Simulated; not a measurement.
C4H14CuO2S2 (charge +2, doublet)

```
atom    x (Å)    y (Å)    z (Å)
  Cu  -0.9170  -0.8086  -0.0255
   S   1.4164  -0.9640   0.0327
   C   1.8359  -1.1991  -1.7231
   C   1.9181   0.7725   0.3846
   C   1.0362   1.8043  -0.2937
   S  -0.7630   1.5243  -0.0189
   C  -1.0097   1.9290   1.7389
   H   2.9410  -1.2579  -1.7991
   H   1.3985  -2.1719  -2.0181
   H   1.4460  -0.3890  -2.3679
   H   2.9806   0.8759   0.0760
   H   1.8983   0.8442   1.4914
   H   1.1470   1.8115  -1.3974
   H   1.2656   2.8333   0.0578
   H  -0.2820   1.4223   2.4004
   H  -2.0415   1.6151   1.9866
   H  -0.9289   3.0303   1.8439
   O  -2.9416  -0.6585   0.2212
   H  -3.5514  -0.1242  -0.3287
   H  -3.4988  -1.2850   0.7276
   O  -1.0253  -2.8219  -0.3430
   H  -1.7452  -3.2690  -0.8345
   H  -0.5793  -3.5136   0.1887
```

Geometry: PBE-D4/def2-SVP; not at a stationary point (largest force 0.8 eV/Å).

Computed with an electronic-structure code, UKS PBE0-D4/def2-TZVP.

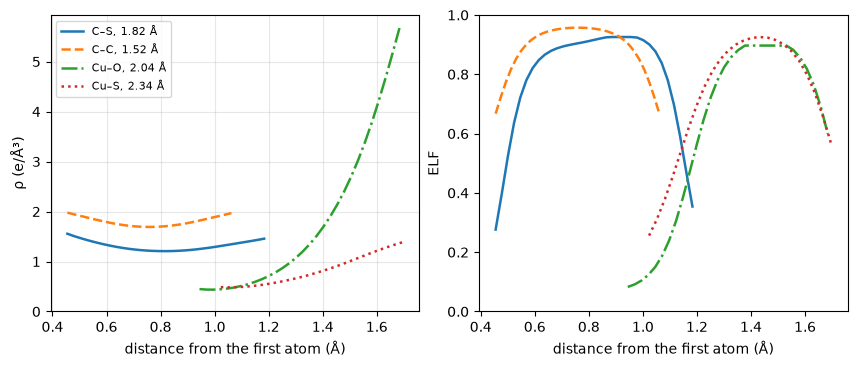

Figure 1. Total electron density and ELF along straight lines between neighbouring atoms. The curves leave out the atomic cores.

**What can be read from the curves?**

C–S (1.82 Å): ρ at the midpoint is about 1.2 e/Å³; the ELF peaks at about 0.95 between the atoms; a covalent bond.
C–C (1.52 Å): ρ at the midpoint is about 1.7 e/Å³; the ELF peaks at about 0.95 between the atoms, as expected for a covalent bond.
Cu–O (2.04 Å): the density is about 0.44 e/Å³ at the midpoint; the ELF peaks at about 0.90 in the valence shell of O, 0.7 Å from its nucleus, and is about 0.10 at the midpoint.
Cu–S (2.34 Å): ρ at the midpoint is about 0.53 e/Å³; the ELF peaks at about 0.95 between the atoms.

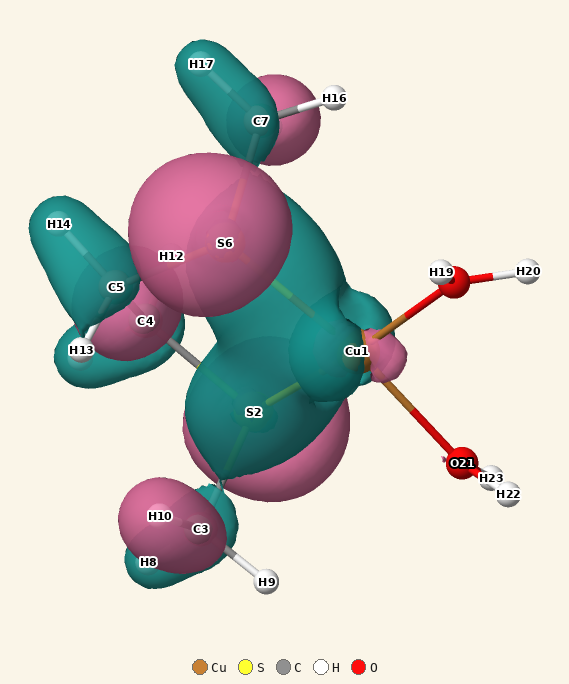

Figure 2. The HOMO−1 (α) at ±0.1 Å⁻³ᐟ² (teal and pink are the two phases), seen at a tilt.

**What is the character of this orbital?**

It lies mainly on S2 (about 30 %), S6 (about 30 %), Cu1 (about 10 %), C4 (about 5 %) and C5 (about 5 %). Its energy is −16.24 eV.

The PBE0-D4/def2-TZVP single point behind this (23 atoms in its input) needed 57 s of wall time on 4 threads of Intel Xeon Platinum 8488C. Command: `dft run in.yaml --threads 4 --pin off --events-out ev --progress --plain --max-ram 9574MiB`. The host was shared, and the program was a development build.
